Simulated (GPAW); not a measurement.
# How bonding lowers the inner potential of Si

Si in the cubic space group Fd3̄m, a = 5.431 Å. An unrelaxed 10.9 Å thick slab with its faces normal to [001] was run with PBE in GPAW. The curves are averages over planes parallel to the faces: above, the electron density less that of free spherical atoms; below, what this does to the electrostatic potential. Grey lines mark the atomic planes; the vacuum lies on both sides.

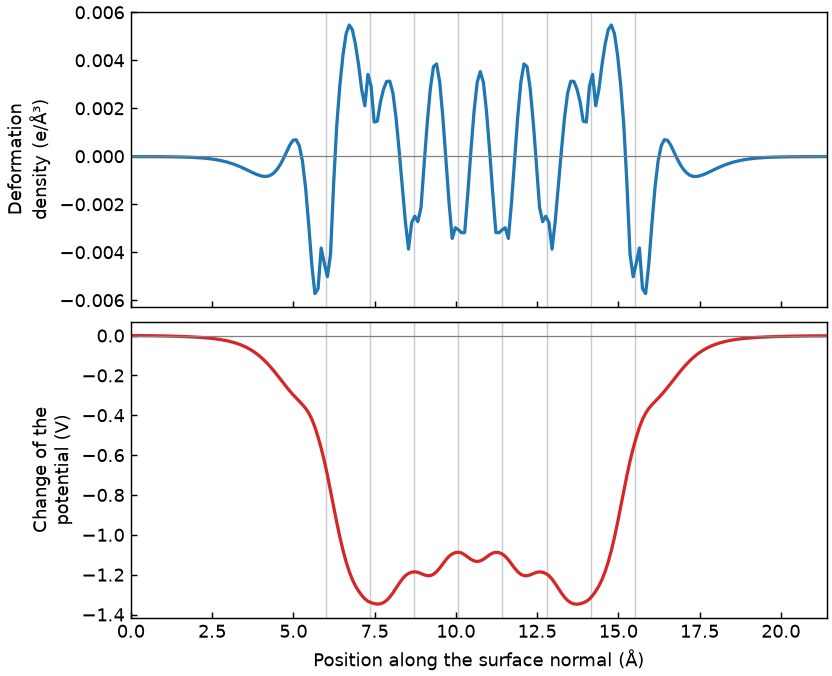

Averaged over the slab the potential changes by −1.14 V. Superposed free atoms alone have a mean inner potential of 13.81 V, so the slab comes to 12.67 V. Free atoms have wide outer clouds; in the solid these are drawn in, which lowers the mean potential.

Values given without a source come from calculations.

Measured cost of the runs behind these results (GPAW, PBE, Si), all on 4 MPI ranks of Arm Neoverse V1, shared host:

| run | atoms | k-mesh | cutoff | wall time |
| --- | --- | --- | --- | --- |
| SCF and density | 2 | 8×8×8 | 700 eV | 5.5 s |
| slab of the crystal | – | 5×5×1 | 500 eV | 89 s |
